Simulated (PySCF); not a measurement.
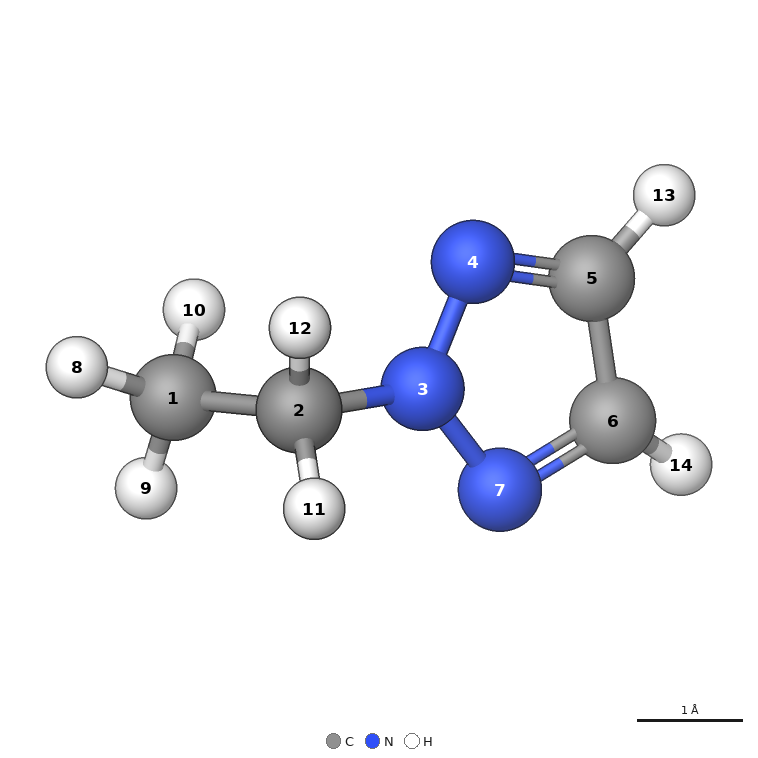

Atoms carry their numbers in the input. Geometry: a distorted geometry made from a computed GFN2-xTB structure, not a minimum.

Estimate the angles C1–C2–H11, C1–C2–H12, C2–C1–H8, C2–C1–H10, C2–N3–N4, C2–N3–N7, N3–C2–H12, N3–N4–C5, N3–N7–C6, N4–C5–H13, C5–C6–N7, C5–C6–H14.

| angle | degrees |
| --- | --- |
| C1–C2–H11 | 120.5 |
| C1–C2–H12 | 110.8 |
| C2–C1–H8 | 109.6 |
| C2–C1–H10 | 109.5 |
| C2–N3–N4 | 116.4 |
| C2–N3–N7 | 125.9 |
| N3–C2–H12 | 105.1 |
| N3–N4–C5 | 102.3 |
| N3–N7–C6 | 103.8 |
| N4–C5–H13 | 124.4 |
| C5–C6–N7 | 105.6 |
| C5–C6–H14 | 128.4 |

The PBE0/pcSseg-1 NMR shielding run behind this (14 atoms in its input) took 21 s on one thread of Arm Neoverse V1, with a peak memory of 0.71 GiB. The host was shared with other jobs, which can slow a run.
